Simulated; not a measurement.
**Run report: C2H6B2, molecular dynamics (part 5 of 6)**

Continued. System: C2H6B2. Method: RKS PBE-D4/STO-3G. It belongs to a series of runs on one base structure; here: dynamics from the start.

Geometry of the input (Å):
```
B  -1.1685  1.6044  -0.2832
C  0.0044  0.6753  0.1300
C  0.0190  -0.6821  -0.1404
B  1.1835  -1.6156  0.2868
H  -2.0870  1.1472  -0.8677
H  -1.1537  2.7551  -0.0196
H  0.8835  1.0817  0.6728
H  -0.8602  -1.0876  -0.6835
H  1.1507  -2.7725  0.0530
H  2.1115  -1.1571  0.8549
```

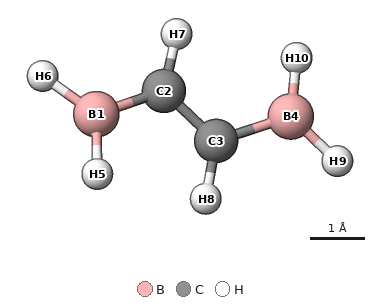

*The geometry at step 195 of the log (ball-and-stick view, seen at a tilt; atoms are numbered from 1 in the order of the input).*

## Trajectory as extended XYZ, continued
```
10
Properties=species:S:1:pos:R:3:forces:R:3 step=146 time_fs=36.5 energy=-3473.84422 temperature=633.5
B    -1.0526    1.6513   -0.2407   -1.3238   0.3628   1.6006
C     0.1478    0.6608   -0.2464   -1.6339  -0.8704   0.2100
C     0.0053   -0.7166   -0.0134   -1.2190   1.5507  -0.7973
B     1.2816   -1.4978    0.2598   -0.9356  -3.1999   0.0765
H    -2.0585    1.2163    0.3121    0.7405   0.2478  -0.9748
H    -1.0627    2.8574   -0.3578    0.4732  -0.9154  -0.4676
H     1.1601    1.0251   -0.2225    1.3498   0.5812  -0.0658
H    -1.0664   -1.1261   -0.1105    1.4807   0.2397   0.4053
H     1.2425   -2.7082    0.3499   -0.0882   0.8627  -0.0769
H     2.3160   -1.0590    0.4205    1.1565   1.1409   0.0899
10
Properties=species:S:1:pos:R:3:forces:R:3 step=150 time_fs=37.5 energy=-3473.77806 temperature=579.2
B    -1.0424    1.6343   -0.2395   -1.9667   1.5639   1.7767
C     0.1428    0.6574   -0.2509   -0.3758  -0.6037   0.0402
C    -0.0007   -0.7126   -0.0111   -0.7332   1.4436  -0.5974
B     1.2836   -1.4932    0.2587   -1.4983  -3.3269  -0.1313
H    -2.0432    1.1936    0.3454    0.9093   0.3927  -1.1556
H    -1.0585    2.8799   -0.3539    0.4452  -1.8500  -0.4006
H     1.1735    1.0278   -0.2593    0.5682   0.2697  -0.0532
H    -1.0682   -1.1072   -0.0856    1.1978   0.0480   0.3737
H     1.2076   -2.7030    0.3445    0.0819   0.8803   0.0222
H     2.3222   -1.0647    0.3695    1.3716   1.1824   0.1255
10
Properties=species:S:1:pos:R:3:forces:R:3 step=154 time_fs=38.5 energy=-3473.76928 temperature=549.4
B    -1.0332    1.6201   -0.2362   -2.3073   2.2542   1.7985
C     0.1371    0.6525   -0.2547    1.1043  -0.0259  -0.1812
C    -0.0058   -0.7073   -0.0108    0.1664   1.2572  -0.3560
B     1.2848   -1.4933    0.2574   -1.5148  -2.6620  -0.3168
H    -2.0183    1.1731    0.3714    0.8350   0.4905  -1.1922
H    -1.0433    2.8837   -0.3613    0.3641  -2.2535  -0.3336
H     1.1907    1.0429   -0.2895   -0.4388  -0.1874   0.0008
H    -1.0573   -1.0854   -0.0615    0.5118  -0.2704   0.3221
H     1.1724   -2.6845    0.3417    0.2388   0.4521   0.1468
H     2.3356   -1.0579    0.3188    1.0404   0.9452   0.1116
10
Properties=species:S:1:pos:R:3:forces:R:3 step=158 time_fs=39.5 energy=-3473.76940 temperature=603.2
B    -1.0263    1.6090   -0.2314   -2.3612   2.2952   1.7421
C     0.1344    0.6460   -0.2570    2.3129   0.7677  -0.4564
C    -0.0100   -0.7023   -0.0132    1.5370   1.1502  -0.1063
B     1.2819   -1.4955    0.2551   -0.9710  -1.5579  -0.5163
H    -1.9894    1.1566    0.3925    0.6290   0.5367  -1.1272
H    -1.0272    2.8602   -0.3769    0.2703  -2.0663  -0.2971
H     1.2100    1.0645   -0.3178   -1.3477  -0.6777   0.0952
H    -1.0333   -1.0633   -0.0343   -0.7186  -0.7357   0.2650
H     1.1411   -2.6602    0.3449    0.3298  -0.2284   0.2813
H     2.3521   -1.0419    0.2675    0.3195   0.5163   0.1196
10
Properties=species:S:1:pos:R:3:forces:R:3 step=162 time_fs=40.5 energy=-3473.73650 temperature=535.7
B    -1.0215    1.6008   -0.2243   -2.0862   1.9005   1.5681
C     0.1354    0.6409   -0.2595    2.8913   1.4302  -0.6968
C    -0.0142   -0.6975   -0.0162    2.8736   1.0743   0.0609
B     1.2780   -1.4985    0.2519   -0.2857  -0.4907  -0.7385
H    -1.9593    1.1541    0.4057    0.2452   0.4213  -0.9017
H    -1.0173    2.8177   -0.3938    0.2151  -1.3876  -0.3279
H     1.2236    1.0800   -0.3477   -1.8517  -1.0066   0.1899
H    -1.0135   -1.0457   -0.0016   -1.8971  -1.1332   0.2635
H     1.1042   -2.6398    0.3537    0.4237  -0.8183   0.4041
H     2.3733   -1.0244    0.2198   -0.5282   0.0101   0.1784
10
Properties=species:S:1:pos:R:3:forces:R:3 step=166 time_fs=41.5 energy=-3473.72674 temperature=470.1
B    -1.0182    1.5949   -0.2148   -1.5988   1.1186   1.3474
C     0.1383    0.6386   -0.2594    2.8697   1.8420  -0.8888
C    -0.0161   -0.6918   -0.0181    2.8984   0.5423   0.1521
B     1.2732   -1.5036    0.2472    0.3419   0.7328  -0.9649
H    -1.9273    1.1509    0.4133   -0.2767   0.2536  -0.5635
H    -1.0092    2.7666   -0.4099    0.1581  -0.3284  -0.4351
H     1.2217    1.0848   -0.3770   -1.8415  -1.0971   0.2757
H    -1.0140   -1.0469    0.0234   -1.8299  -1.0244   0.2779
H     1.0713   -2.6167    0.3674    0.4493  -1.5844   0.5349
H     2.3862   -1.0024    0.1795   -1.1705  -0.4550   0.2644
10
Properties=species:S:1:pos:R:3:forces:R:3 step=170 time_fs=42.5 energy=-3473.70983 temperature=423.3
B    -1.0155    1.5904   -0.2049   -0.8562   0.1933   1.0250
C     0.1428    0.6388   -0.2604    2.4361   1.8979  -0.9042
C    -0.0164   -0.6862   -0.0169    2.2520  -0.0987   0.2114
B     1.2671   -1.5110    0.2430    0.7663   1.6447  -1.1670
H    -1.8943    1.1496    0.4124   -0.9894  -0.0095  -0.0791
H    -0.9956    2.7162   -0.4241    0.0920   0.9466  -0.6166
H     1.2099    1.0805   -0.3954   -1.4581  -0.9856   0.2705
H    -1.0243   -1.0560    0.0432   -1.1736  -0.6732   0.2499
H     1.0460   -2.6036    0.3865    0.4459  -2.1045   0.6446
H     2.3867   -0.9830    0.1394   -1.5152  -0.8111   0.3654
10
Properties=species:S:1:pos:R:3:forces:R:3 step=174 time_fs=43.5 energy=-3473.74898 temperature=479.5
B    -1.0124    1.5848   -0.1955   -0.0972  -0.3271   0.5511
C     0.1491    0.6392   -0.2647    1.2854   1.5510  -0.6721
C    -0.0158   -0.6814   -0.0128    1.3046  -0.7058   0.2297
B     1.2612   -1.5160    0.2371    0.6279   1.1582  -1.1086
H    -1.8672    1.1496    0.4063   -1.7278  -0.3210   0.4692
H    -0.9871    2.6774   -0.4498    0.0458   1.8503  -0.7632
H     1.1799    1.0691   -0.4033   -0.3733  -0.5900   0.1209
H    -1.0403   -1.0699    0.0587   -0.2891  -0.2147   0.1936
H     1.0286   -2.6193    0.4054    0.5879  -1.5038   0.5704
H     2.3679   -0.9747    0.1076   -1.3641  -0.8972   0.4089
10
Properties=species:S:1:pos:R:3:forces:R:3 step=178 time_fs=44.5 energy=-3473.81360 temperature=529.2
B    -1.0091    1.5789   -0.1842    0.1739  -0.1000   0.1201
C     0.1562    0.6414   -0.2719   -0.1745   0.8775  -0.2483
C    -0.0151   -0.6760   -0.0076    0.5668  -1.1735   0.1829
B     1.2542   -1.5193    0.2287    0.2208   0.0790  -0.8206
H    -1.8599    1.1404    0.4059   -1.9185  -0.3684   0.6765
H    -0.9791    2.6600   -0.4910   -0.0415   1.7789  -0.6729
H     1.1534    1.0495   -0.4069    1.0068  -0.0062  -0.1150
H    -1.0504   -1.0857    0.0741    0.3255   0.1851   0.1425
H     1.0214   -2.6484    0.4282    0.7468  -0.4796   0.3691
H     2.3375   -0.9743    0.0874   -0.9060  -0.7927   0.3658
10
Properties=species:S:1:pos:R:3:forces:R:3 step=182 time_fs=45.5 energy=-3473.81300 temperature=634.6
B    -1.0066    1.5734   -0.1716   -0.0727   0.5032  -0.1990
C     0.1622    0.6441   -0.2816   -1.9023   0.0756   0.2427
C    -0.0136   -0.6696   -0.0019   -0.2832  -1.6149   0.1326
B     1.2456   -1.5204    0.2197   -0.3912  -1.0747  -0.4962
H    -1.8699    1.1259    0.4156   -1.5436  -0.1387   0.5155
H    -0.9684    2.6578   -0.5378   -0.1624   1.0771  -0.3477
H     1.1265    1.0283   -0.4207    2.6657   0.6892  -0.3947
H    -1.0631   -1.0988    0.0886    0.9516   0.5853   0.1042
H     1.0199   -2.6752    0.4484    0.8360   0.3884   0.1668
H     2.2944   -0.9806    0.0624   -0.0980  -0.4905   0.2757
10
Properties=species:S:1:pos:R:3:forces:R:3 step=186 time_fs=46.5 energy=-3473.79095 temperature=620.3
B    -1.0051    1.5691   -0.1589   -0.8499   1.1078  -0.3574
C     0.1660    0.6470   -0.2889   -2.4978  -0.2070   0.5813
C    -0.0117   -0.6625    0.0039   -0.5481  -1.9416   0.0432
B     1.2370   -1.5218    0.2093   -1.3029  -2.0673  -0.0804
H    -1.8987    1.1095    0.4349   -0.6618   0.3131   0.0499
H    -0.9648    2.6631   -0.5917   -0.2740   0.1551   0.1215
H     1.1204    1.0215   -0.4373    3.2105   0.9221  -0.5261
H    -1.0567   -1.1089    0.1031    0.9800   0.7804   0.1070
H     1.0223   -2.6907    0.4736    0.8416   0.9157  -0.0167
H     2.2437   -0.9925    0.0426    1.1022   0.0216   0.0777
10
Properties=species:S:1:pos:R:3:forces:R:3 step=191 time_fs=47.8 energy=-3473.76973 temperature=663.0
B    -1.0031    1.5648   -0.1435   -2.0266   1.8854  -0.5684
C     0.1695    0.6546   -0.2951   -0.8356  -0.0675   0.6296
C    -0.0094   -0.6565    0.0112   -0.4158  -1.7112  -0.1932
B     1.2234   -1.5249    0.1963   -1.9986  -2.7382   0.3974
H    -1.9472    1.0949    0.4666    0.5727   0.8584  -0.5743
H    -0.9678    2.6726   -0.6653   -0.3755  -0.9275   0.7851
H     1.1571    1.0255   -0.4800    1.5103   0.3333  -0.2799
H    -1.0365   -1.1080    0.1271    0.5182   0.7607   0.1606
H     1.0298   -2.6901    0.5075    0.7419   1.0503  -0.1735
H     2.1945   -1.0026    0.0334    2.3091   0.5562  -0.1833
10
Properties=species:S:1:pos:R:3:forces:R:3 step=195 time_fs=48.8 energy=-3473.70273 temperature=537.1
B    -1.0048    1.5629   -0.1349   -2.7483   2.1552  -0.6892
C     0.1686    0.6628   -0.2984    1.0090  -0.0177   0.4737
C    -0.0079   -0.6536    0.0156   -0.1201  -1.2105  -0.4559
B     1.2098   -1.5286    0.1867   -1.6181  -2.6452   0.5751
H    -1.9836    1.0871    0.4846    1.2735   1.1262  -0.8906
H    -0.9781    2.6666   -0.7133   -0.4115  -1.2757   1.1148
H     1.2010    1.0315   -0.5190   -0.3172  -0.2355   0.1059
H    -1.0145   -1.1063    0.1395   -0.1134   0.6194   0.2534
H     1.0419   -2.6809    0.5293    0.5835   0.8820  -0.2225
H     2.1768   -1.0046    0.0308    2.4626   0.6019  -0.2648
10
Properties=species:S:1:pos:R:3:forces:R:3 step=199 time_fs=49.8 energy=-3473.67098 temperature=517.1
B    -1.0099    1.5618   -0.1293   -2.9206   2.2015  -0.8810
C     0.1669    0.6711   -0.3000    2.4385  -0.1754   0.2985
C    -0.0056   -0.6528    0.0192   -0.1169  -0.6283  -0.7069
B     1.1950   -1.5339    0.1779   -0.0899  -1.9087   0.5139
H    -2.0031    1.0956    0.4875    1.4692   1.1190  -0.8921
H    -0.9920    2.6428   -0.7498   -0.4245  -1.1899   1.2085
H     1.2440    1.0361   -0.5602   -1.7737  -0.6177   0.5071
H    -1.0006   -1.1059    0.1477   -0.5133   0.5402   0.3351
H     1.0588   -2.6674    0.5487    0.3891   0.5434  -0.1970
H     2.1867   -0.9990    0.0206    1.5420   0.1160  -0.1861
10
Properties=species:S:1:pos:R:3:forces:R:3 step=203 time_fs=50.8 energy=-3473.65235 temperature=572.3
B    -1.0183    1.5616   -0.1235   -2.5937   1.9967  -1.0815
C     0.1671    0.6803   -0.3000    3.1106  -0.5739   0.2153
C    -0.0021   -0.6530    0.0196   -0.2587  -0.0842  -0.8768
B     1.1799   -1.5417    0.1712    1.7151  -0.8090   0.2328
H    -2.0115    1.1230    0.4794    1.3011   0.8760  -0.6476
H    -1.0110    2.6034   -0.7717   -0.4130  -0.7207   1.0432
H     1.2756    1.0268   -0.5999   -2.5870  -0.6845   0.8162
H    -0.9879   -1.1081    0.1540   -0.8262   0.5076   0.3997
H     1.0810   -2.6507    0.5609    0.1722  -0.0145  -0.0507
H     2.2059   -0.9878    0.0057    0.3796  -0.4935  -0.0506
10
Properties=species:S:1:pos:R:3:forces:R:3 step=207 time_fs=51.8 energy=-3473.65562 temperature=628.5
B    -1.0283    1.5641   -0.1161   -1.8781   1.3969  -1.1340
C     0.1691    0.6907   -0.3008    2.7666  -1.3436   0.4211
C     0.0007   -0.6544    0.0197   -0.2158   0.5248  -1.0259
B     1.1673   -1.5521    0.1644    3.0412   0.1783  -0.0789
H    -2.0094    1.1576    0.4732    0.8808   0.5384  -0.2728
H    -1.0298    2.5540   -0.7795   -0.4193   0.1350   0.5848
H     1.2743    1.0029   -0.6270   -2.4961  -0.4301   0.8721
H    -0.9712   -1.1153    0.1633   -1.2478   0.4618   0.4681
H     1.1117   -2.6400    0.5647   -0.0400  -0.5753   0.1324
H     2.2198   -0.9821   -0.0090   -0.3916  -0.8860   0.0330
10
Properties=species:S:1:pos:R:3:forces:R:3 step=211 time_fs=52.8 energy=-3473.67027 temperature=696.3
B    -1.0419    1.5680   -0.1067   -0.7112   0.5255  -1.1559
C     0.1740    0.7001   -0.3015    1.3994  -2.0781   0.8732
C     0.0024   -0.6559    0.0189   -0.3766   0.8035  -1.0738
B     1.1602   -1.5634    0.1555    3.7216   0.7620  -0.2630
H    -2.0008    1.1919    0.4681    0.1906   0.1179   0.2670
H    -1.0600    2.5042   -0.7804   -0.4141   1.1592  -0.0822
H     1.2433    0.9723   -0.6474   -1.5796   0.0228   0.6720
H    -0.9645   -1.1280    0.1752   -1.2383   0.5995   0.4785
H     1.1423   -2.6355    0.5720   -0.2096  -0.8981   0.2449
H     2.2311   -0.9936   -0.0245   -0.7822  -1.0143   0.0393
10
Properties=species:S:1:pos:R:3:forces:R:3 step=215 time_fs=53.8 energy=-3473.62156 temperature=712.2
B    -1.0581    1.5737   -0.0970    0.7280  -0.3137  -1.2504
C     0.1796    0.7055   -0.3023   -0.8484  -2.5977   1.5408
C     0.0044   -0.6573    0.0157   -0.9793   0.5547  -0.8881
B     1.1590   -1.5760    0.1460    3.7232   1.2237  -0.4341
H    -1.9913    1.2228    0.4684   -0.6224  -0.2934   0.8722
H    -1.0917    2.4649   -0.7828   -0.4275   2.0038  -0.7265
H     1.1928    0.9413   -0.6698    0.1146   0.5920   0.1612
H    -0.9728   -1.1408    0.2003   -0.6071   0.9749   0.3630
H     1.1680   -2.6292    0.5859   -0.3238  -1.1955   0.3682
H     2.2302   -1.0145   -0.0462   -0.7573  -0.9488  -0.0063
10
Properties=species:S:1:pos:R:3:forces:R:3 step=219 time_fs=54.8 energy=-3473.50560 temperature=554.2
B    -1.0721    1.5806   -0.0894    1.8897  -0.7414  -1.4228
C     0.1832    0.7080   -0.2988   -3.0158  -2.8243   2.1733
C     0.0059   -0.6565    0.0098   -1.6592   0.0763  -0.5441
B     1.1586   -1.5859    0.1386    3.1710   1.3384  -0.5572
H    -1.9830    1.2530    0.4797   -1.2714  -0.6049   1.3673
H    -1.1242    2.4470   -0.7849   -0.4152   2.3666  -1.1051
H     1.1467    0.9083   -0.6913    1.9066   1.1380  -0.5088
H    -0.9860   -1.1466    0.2232    0.0721   1.3050   0.2145
H     1.1807   -2.6219    0.6008   -0.4033  -1.4115   0.4946
H     2.2138   -1.0503   -0.0734   -0.2744  -0.6422  -0.1118
10
Properties=species:S:1:pos:R:3:forces:R:3 step=223 time_fs=55.8 energy=-3473.52431 temperature=625.1
B    -1.0852    1.5866   -0.0838    2.2445  -0.6624  -1.6064
C     0.1850    0.7059   -0.2929   -4.1583  -2.6321   2.4005
C     0.0055   -0.6577    0.0036   -1.9734  -0.1834  -0.1800
B     1.1600   -1.5931    0.1336    2.4574   1.0610  -0.5442
H    -1.9880    1.2825    0.5091   -1.2604  -0.6763   1.4367
H    -1.1647    2.4567   -0.7872   -0.3189   1.9963  -0.9632
H     1.1221    0.8851   -0.7102    2.7680   1.4009  -0.9167
H    -0.9995   -1.1308    0.2504    0.4853   1.3383   0.0840
H     1.1861   -2.6198    0.6184   -0.4642  -1.3644   0.5297
H     2.2036   -1.0960   -0.1028    0.2201  -0.2778  -0.2404
10
Properties=species:S:1:pos:R:3:forces:R:3 step=227 time_fs=56.8 energy=-3473.71767 temperature=673.4
B    -1.0964    1.5914   -0.0787    1.7802  -0.0062  -1.9036
C     0.1829    0.7004   -0.2882   -3.6087  -2.0828   1.9156
C     0.0026   -0.6606   -0.0014   -1.8854  -0.2832   0.0942
B     1.1639   -1.5984    0.1291    1.7155   0.4630  -0.3244
H    -2.0040    1.3090    0.5527   -0.6683  -0.5375   1.0848
H    -1.2094    2.4865   -0.8039   -0.1206   0.9106  -0.2564
H     1.1231    0.8711   -0.7381    2.0639   1.3082  -0.6455
H    -1.0080   -1.1043    0.2777    0.6173   1.1581   0.0158
H     1.1868   -2.6259    0.6400   -0.4993  -0.9625   0.3918
H     2.2019   -1.1419   -0.1308    0.6055   0.0322  -0.3722
10
Properties=species:S:1:pos:R:3:forces:R:3 step=231 time_fs=57.8 energy=-3473.90334 temperature=854.7
B    -1.1072    1.5968   -0.0755    0.9034   0.6897  -1.9780
C     0.1745    0.6930   -0.2837   -1.8625  -1.2213   0.7980
C    -0.0011   -0.6635   -0.0058   -1.2426  -0.2474   0.2101
B     1.1691   -1.6043    0.1237    1.0153  -0.4388   0.1426
H    -2.0243    1.3216    0.6013    0.1399  -0.2877   0.4631
H    -1.2480    2.5315   -0.8225    0.1070  -0.2625   0.5495
H     1.1407    0.8772   -0.7755    0.3331   0.9427   0.1893
H    -1.0018   -1.0663    0.3024    0.2349   0.7287   0.0979
H     1.1808   -2.6472    0.6652   -0.5027  -0.1553   0.0136
H     2.2065   -1.1864   -0.1532    0.8742   0.2519  -0.4862
10
Properties=species:S:1:pos:R:3:forces:R:3 step=235 time_fs=58.8 energy=-3473.90235 temperature=932.3
B    -1.1200    1.6046   -0.0737    0.0399   0.9597  -1.6294
C     0.1617    0.6847   -0.2787   -0.3658  -0.2581  -0.2450
C    -0.0059   -0.6661   -0.0115   -0.5474  -0.2818   0.3129
B     1.1739   -1.6137    0.1202    0.5641  -1.0388   0.5023
H    -2.0478    1.3296    0.6575    0.9649   0.0030  -0.2908
H    -1.2796    2.5715   -0.8380    0.2629  -1.0470   1.0742
H     1.1567    0.8969   -0.8029   -1.0517   0.5547   0.9088
H    -1.0005   -1.0164    0.3221   -0.1685   0.2205   0.2203
H     1.1765   -2.6733    0.6908   -0.4991   0.5625  -0.3471
H     2.2203   -1.2299   -0.1749    0.8007   0.3253  -0.5062
10
Properties=species:S:1:pos:R:3:forces:R:3 step=239 time_fs=59.8 energy=-3473.76704 temperature=801.9
B    -1.1341    1.6116   -0.0745   -0.5757   0.9838  -1.1134
C     0.1473    0.6773   -0.2736    0.7516   0.6916  -1.0760
C    -0.0108   -0.6682   -0.0176    0.2242  -0.3948   0.3728
B     1.1774   -1.6255    0.1205    0.3659  -1.1835   0.5410
H    -2.0665    1.3369    0.7147    1.5721   0.2368  -0.9699
H    -1.3070    2.5980   -0.8504    0.3494  -1.4928   1.3541
H     1.1704    0.9266   -0.8195   -2.0446   0.1565   1.4345
H    -0.9973   -0.9746    0.3338   -0.6301  -0.2285   0.3791
H     1.1636   -2.6921    0.7079   -0.4858   0.8935  -0.4885
H     2.2419   -1.2848   -0.1979    0.4729   0.3374  -0.4338
10
Properties=species:S:1:pos:R:3:forces:R:3 step=243 time_fs=60.8 energy=-3473.67813 temperature=706.6
B    -1.1485    1.6189   -0.0781   -0.7587   0.7481  -0.5467
C     0.1344    0.6702   -0.2697    1.1221   1.4551  -1.5400
C    -0.0168   -0.6709   -0.0235    0.8176  -0.6107   0.4665
B     1.1815   -1.6403    0.1212    0.5267  -0.9299   0.2989
H    -2.0723    1.3491    0.7591    1.8208   0.3374  -1.3855
H    -1.3323    2.6103   -0.8472    0.3901  -1.5632   1.3200
H     1.1641    0.9532   -0.8247   -2.3588  -0.1083   1.6215
H    -1.0004   -0.9433    0.3405   -0.8688  -0.5405   0.4777
H     1.1525   -2.7056    0.7158   -0.4722   0.9590  -0.4851
H     2.2740   -1.3355   -0.2223   -0.2186   0.2530  -0.2271
```

Time and hardware: the PBE-D4/STO-3G dynamics run behind this (10 atoms in its input) needed 3.7 min (wall time) on one thread of Arm Neoverse V2. Command: `dft run input.yaml --threads 1 --pin off --max-ram 2048MiB --backend cpu --events-out ev --progress --plain --runs-dir out`. The host was shared, so the time is rough. The program was a development build.
